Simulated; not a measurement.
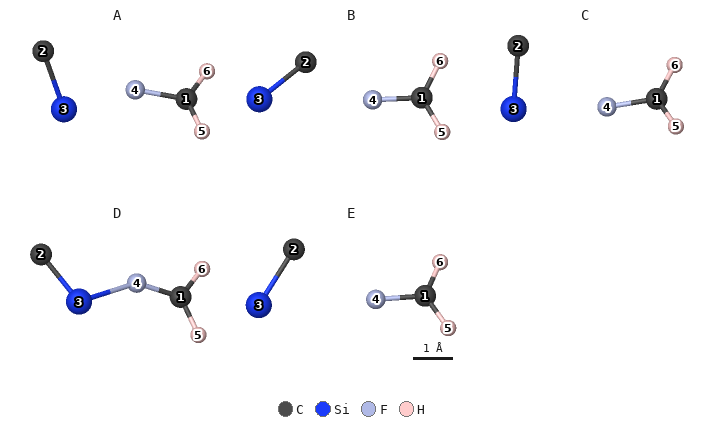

5 geometries from one relaxation of C2H2FSi (charge +1), in shuffled order. The picture is a ball-and-stick view, seen at a tilt.



Level of theory: RKS PBE-D4/def2-SVP. (force threshold 0.03 eV/Å; at most 250 steps)

Q: Order the frames from highest to lowest energy.

A: D, A, C, E, B. They are steps 0, 3, 7, 11, 23, at +194.9 kJ/mol, +61.8 kJ/mol, +25.7 kJ/mol, +7.53 kJ/mol relative to the last. After 21 accepted moves (23 points after the start) the energy has fallen by 194.9 kJ/mol. The largest force component goes from 5.8 to 0.012 eV/Å. The line search rejected the trial steps at points 12, 22 of the run, counted from 0. The largest move after the best rigid fit is that of Si3, 1.56 Å. By element the largest moves are Si 1.56 Å, C 0.81 Å, F 0.80 Å, H 0.30 Å. Among the contacts that change: Si3–F4 1.871 → 3.814 Å, C2–Si3 1.560 → 1.688 Å, C1–H5 1.094 → 1.107 Å, C1–F4 1.284 → 1.271 Å. Bonds break: Si3–F4 (1.87 → 3.81 Å). Bond angles that change, for instance: H5–C1–H6 116.9° → 126.1°, F4–C1–H5 124.9° → 116.9°.

Time and hardware: the run behind this (6 atoms in its input) needed 29 s of wall time on 2 threads of Arm Neoverse V2. Command: `dft run in.yaml --threads 2 --pin off --events-out ev --progress --plain --max-ram 4352MiB`. The host was shared, so the time is rough. The program was a development build.
